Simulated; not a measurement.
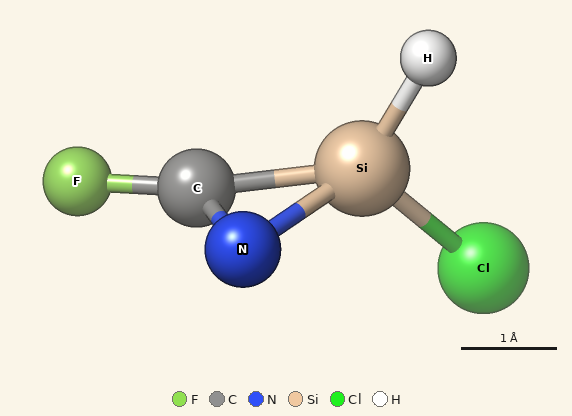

**Figure 1.** The structure as given in the input (ball-and-stick view, seen at a tilt).

# Run report: CHClFNSi, single-point calculation

CHClFNSi, multiplicity 3, computed with wB97X/6-31G*, UKS.

The geometry is that of the parent species in another charge or spin state. The geometry comes from this level: PBE0-D4/def2-TZVP.

## The input
```yaml
crystal:
  periodic: [false, false, false]
  atoms:
    - symbol: F
      position_ang: [0.158300, -2.281300, -0.638700]
    - symbol: C
      position_ang: [0.216600, -1.043700, -0.212100]
    - symbol: N
      position_ang: [1.240300, -0.391700, 0.161000]
    - symbol: Si
      position_ang: [-0.233900, 0.593200, 0.234800]
    - symbol: Cl
      position_ang: [-0.525700, 2.070200, -1.116500]
    - symbol: H
      position_ang: [-0.813600, 0.989400, 1.525400]
basis:
  gaussian:
    orbitals: 6-31G_st_-spherical.json
magnetization:
  spin_polarized: true
  initial_magnetization: 2
hamiltonian:
  xc: {name: wB97X}
accuracy: high
output: {orbitals: {seedname: orbitals}}
```

Hardware: 1 thread of Arm Neoverse V1, 24 GiB of memory available, shared host.

Launch command:
```bash
dft run molecule.yaml --threads 1 --pin off --max-ram 3480MiB --events-out events.jsonl --progress --plain --runs-dir runs
```

## The program's output
```
Functional definition: wB97X
  name "wB97X"
  parameter omega = 0.3/bohr
  parameter cx = 0.157706
  parameter cx1 = 0.726479
  parameter cx2 = 1.04760
  parameter cx3 = -5.70635
  parameter cx4 = 13.2794
  parameter css1 = -4.33879
  parameter css2 = 18.2308
  parameter css3 = -31.7430
  parameter css4 = 17.2901
  parameter cos1 = 2.37031
  parameter cos2 = -11.3995
  parameter cos3 = 6.58405
  parameter cos4 = -3.78132
  exchange = spin_sum(e_x_unif_sr(omega)*poly(b97_u_x, 1 - cx, cx1, cx2, cx3, cx4)) + cx*exact_x_sr(omega)
      + exact_x_lr(omega)
  correlation = spin_sum(e_c_pw_same_spin*poly(b97_u_same, 1, css1, css2, css3, css4))
      + integral(e_c_pw_opposite_spin*poly(b97_u_opposite, 1, cos1, cos2, cos3, cos4))
1730 factors; integrals over basis functions are off by at most 8.7e-9 eV
340 factors; integrals over basis functions are off by at most 1.9e-9 eV
mean field evaluation 1: about -25648.4401 eV, gradient 3.0e1 eV
mean field evaluation 2: about -25647.9056 eV, gradient 3.3e1 eV
mean field evaluation 4: about -25652.6367 eV, gradient 2.0e0 eV
mean field evaluation 8: about -25652.8146 eV, gradient 3.5e-1 eV
mean field evaluation 16: about -25652.8188 eV, gradient 9.9e-3 eV
mean field evaluation 32: about -25652.8189 eV, gradient 4.5e-5 eV
mean field -25652.81886019 eV, -942.7237050068 hartree, gradient 8.0e-8 eV, S^2 2.010954; 4 other end points of the search recorded, 0 dependent functions left out
reference -25652.81885787 eV, -942.7237049216 hartree; 28, 26 occupied and 52, 54 virtual orbitals, 1730 factors
Total energy: -25652.81885787 eV, -942.7237049216 hartree
```

## Summary

| quantity | value |
| --- | --- |
| outcome | converged |
| total energy | −942.723705 hartree |
| basis functions | 80 |
| ⟨S²⟩ | 2.011 |
| SCF solution under orbital rotations | stable |
| HOMO (either spin) | −5.56 eV |
| LUMO (either spin) | −2.44 eV |
| wall time | 91 s |
| peak memory | 0.79 GiB |
